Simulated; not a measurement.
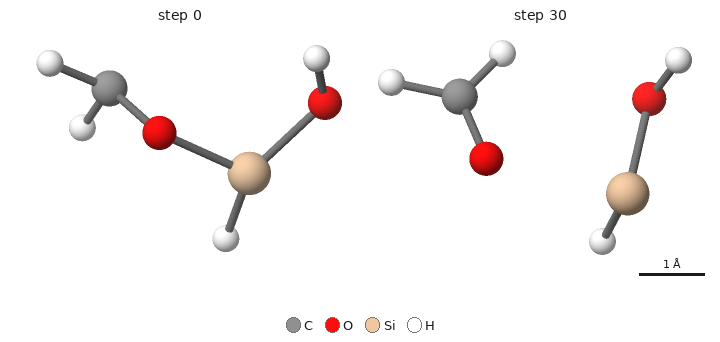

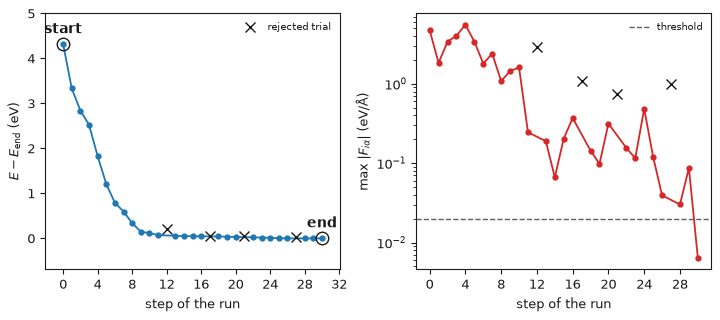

First and last geometry of a relaxation of CH4O2Si, with the history of the run. Style: ball-and-stick. Shown at a tilt.

The run was meant to prepare an end point of a later path (hydrogen shift) calculation, from a guessed geometry; whether the relaxed structure still is that end point isn't judged here.

All numbers below come from RHF/6-31G* in the program. Set-up: no spin polarisation; force threshold 0.02 eV/Å; at most 50 steps.

> Read the history and describe the run.

It converged. The largest move after the best rigid fit is that of an H atom, 1.57 Å. Largest moves by element: H 1.57 Å, O 0.69 Å, Si 0.63 Å, C 0.28 Å. Near-neighbour distances that change, for instance: O–Si 1.646 → 2.268 Å, C–Si 2.564 → 3.069 Å, C–O 1.354 → 1.195 Å, O–Si 1.616 → 1.687 Å. Bonds break: O–Si (1.65 → 2.27 Å). Among the angles between lasting bonds that change: O–Si–H 136.0° → 96.7°, H–C–H 103.8° → 118.5°, O–C–H 109.9° → 120.2°. Among other motions, groups turn about O–Si by about 25°. Over 26 accepted moves (30 points after the start) the energy falls by 4.316 eV. The largest force component goes from 4.8 to 0.0064 eV/Å. The line search rejected the trial steps at points 12, 17, 21, 27 of the run, counted from 0.

Timing: the run behind this (8 atoms in its input) took 28 s of wall time on one thread of Intel Xeon Platinum 8488C (Sapphire Rapids), with a peak memory of 0.14 GiB. Launch command: `dft run input.yaml --threads 1 --pin off --max-ram 2048MiB --backend cpu --events-out ev --progress --plain --runs-dir out`. The host was shared, so the time is rough. The program was a development build.
